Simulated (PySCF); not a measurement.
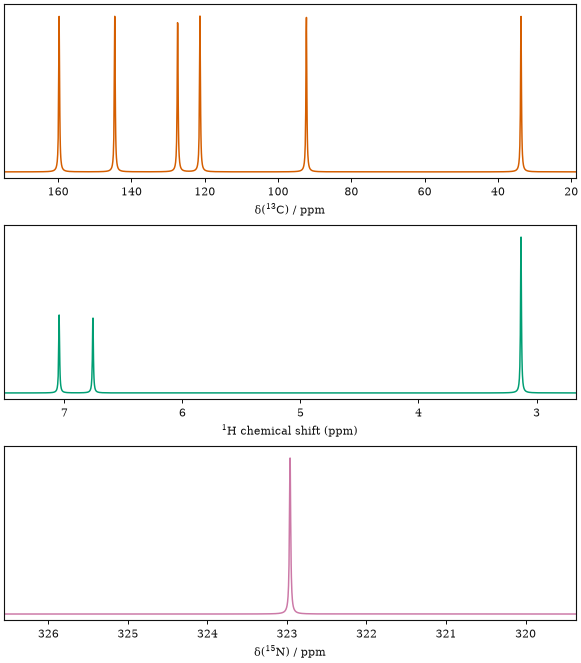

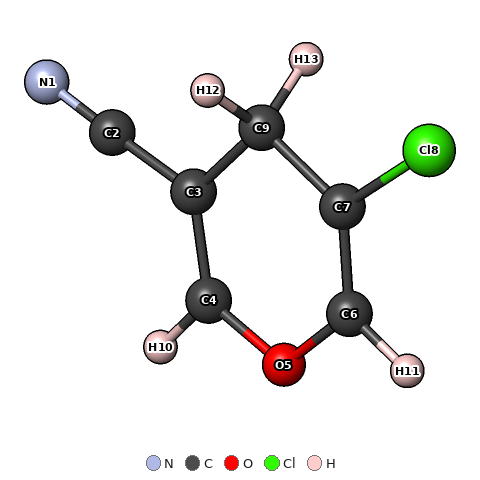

Spectrum and numbered structure of C₆H₄ClNO, SMILES N#CC1=COC=C(Cl)C1. GIAO shifts, PBE0/pcSseg-1 in PySCF 2.14.0, at a GFN2-xTB geometry (no frequency check), against TMS for ¹³C, TMS for ¹H and NH₃ for ¹⁵N computed at the same level (¹⁵N: a single molecule, while the usual scales start at liquid NH₃ or nitromethane; multiply bonded nitrogen can come out tens of ppm too deshielded). Gas phase, fully decoupled, line heights follow the number of nuclei, widths are arbitrary (no quadrupolar broadening); values of one conformer, averaged over methyl-type rotors and exact or near symmetry.

### Which atoms give which ¹³C line?

```
δ (ppm)  nuclei  atoms
  159.7       1     C4
  144.6       1     C6
  127.4       1     C7
  121.3       1     C2
   92.3       1     C3
   33.7       1     C9
```

### Which ¹H nuclei are the least shielded, and which the most?

Least shielded: H10 at 7.04 ppm. Most shielded: H12 and H13 at 3.13 ppm.

### Where does the ¹⁵N line lie?

At 323.0 ppm (N1).

Caveats: the tight-binding geometry is rougher than a DFT one and adds to the error.

Timing: the PBE0/pcSseg-1 NMR shielding run behind this (13 atoms in its input) needed 29 s of wall time on one thread of Arm Neoverse V1, with a peak memory of 0.81 GiB. The host was shared with other jobs, which can slow a run.
